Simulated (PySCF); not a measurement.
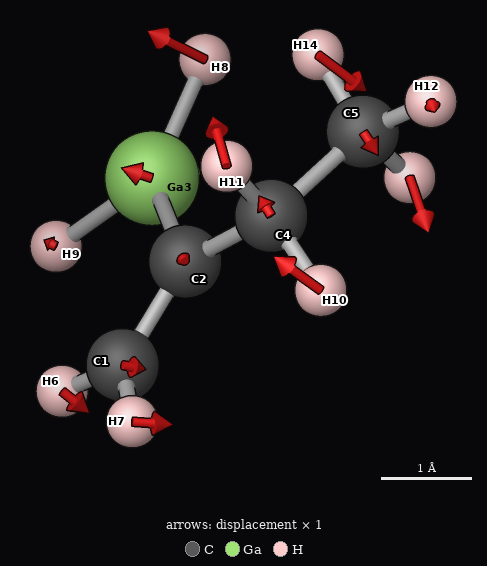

A relaxation of C4H9Ga. The starting structure is drawn; red arrows show the displacements, at their true length. The two geometries are superimposed by the best rigid fit.

A ball-and-stick model, seen from a free direction.

The start comes from GFN2-xTB. Its atoms were then displaced at random by about 0.01 Å.

Computed with PBE0-D3(BJ)/def2-SVP geometry optimisation, gas phase (PySCF 2.14.0, density-fitted response routines). 

**What happened in the run?**

Over 9 geometry steps the energy falls by 25.1 kJ/mol. An H atom moves most after the best rigid fit: 0.88 Å. Largest moves by element: H 0.88 Å, Ga 0.38 Å, C 0.33 Å. Near-neighbour distances that change, for instance: C–Ga 2.019 → 1.963 Å, C–C 1.466 → 1.506 Å, C–H 1.062 → 1.100 Å, Ga–H 1.610 → 1.573 Å. Among the angles between lasting bonds that change: C–Ga–H 131.1° → 121.6°, H–Ga–H 115.0° → 120.8°, C–C–H 118.3° → 122.2°. Among other motions, groups turn about C–C by about 40°.

Timing: the PBE0-D3(BJ)/def2-SVP geometry optimisation behind this (14 atoms in its input) took 1.9 min of wall time on one thread of Arm Neoverse N1, with a peak memory of 0.53 GiB. The host was shared with other jobs, which can slow a run.
